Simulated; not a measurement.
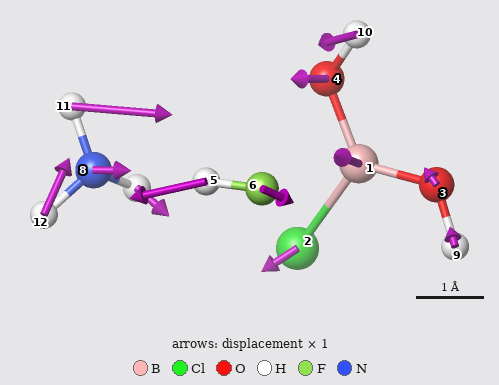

A relaxation of BNH$_{6}$O$_{2}$ClF. The starting structure is drawn; purple arrows show the displacements, at their true length. The two geometries are superimposed by the best rigid fit.

A ball-and-stick model, seen face on.

The run was meant to prepare an end point of a later path (reaction) calculation, from a guessed geometry; whether the relaxed structure still is that end point isn't judged here.

The calculation used RKS B3LYP/6-31G.

Input
```yaml
crystal:
  periodic: [false, false, false]
  atoms:
    - { symbol: B, position_ang: [0.119333, -1.551479, -0.514417] }
    - { symbol: Cl, position_ang: [1.676901, -0.62267, -0.897826] }
    - { symbol: O, position_ang: [-0.526459, -2.265695, -1.48038] }
    - { symbol: O, position_ang: [-0.253944, -1.586429, 0.794624] }
    - { symbol: H, position_ang: [-1.052886, 1.154621, -0.277282] }
    - { symbol: F, position_ang: [-1.511541, 0.582729, -0.853099] }
    - { symbol: H, position_ang: [1.223794, 1.366814, 0.764223] }
    - { symbol: "N", position_ang: [0.568541, 2.083699, 1.063247] }
    - { symbol: H, position_ang: [-0.293799, -2.157343, -2.415916] }
    - { symbol: H, position_ang: [-1.09436, -2.035114, 0.999143] }
    - { symbol: H, position_ang: [0.314237, 2.012565, 2.039388] }
    - { symbol: H, position_ang: [0.830284, 3.018203, 0.778396] }
basis:
  gaussian: { orbitals: "6-31G" }
hamiltonian:
  xc: b3lyp
relax:
  f_tol: 0.03
  max_steps: 50
```

Run as
```bash
dft run input.yaml --threads 1 --pin off --max-ram 2048MiB --backend cpu --events-out ev --progress --plain --runs-dir out
```

Question: Atoms of which element are displaced furthest, and by how much?

Answer: Hydrogen: up to 1.55 Å, against 0.95 Å for boron.

Question: What did the optimiser do to the structure, and how much energy did it gain?

Answer: Over 27 geometry steps the energy falls by 36.2 kcal/mol. The largest force component goes from 1.3 to 0.023 eV/Å. The largest move after the best rigid fit is that of H11, 1.55 Å. Largest moves by element: H 1.55 Å, B 0.95 Å, O 0.77 Å, Cl 0.66 Å, F 0.65 Å, N 0.60 Å. Near-neighbour distances that change, for instance: H5–F6 0.932 → 2.508 Å, B1–F6 2.707 → 1.386 Å, H5–N8 2.300 → 1.021 Å, B1–Cl2 1.854 → 2.871 Å. New bonds form: B1–F6 (2.71 → 1.39 Å), H5–N8 (2.30 → 1.02 Å). Bonds break: B1–Cl2 (1.85 → 2.87 Å), H5–F6 (0.93 → 2.51 Å). Bond angles that change, for instance: H7–N8–H11 113.4° → 102.0°. Among other motions, groups turn about B1–O4 by about 25°, B1–O3 by about 25°.

Timing: the B3LYP/6-31G relaxation behind this (12 atoms in its input) needed 2.5 min on one thread of Arm Neoverse V1. The host was shared, and the program was a development build.
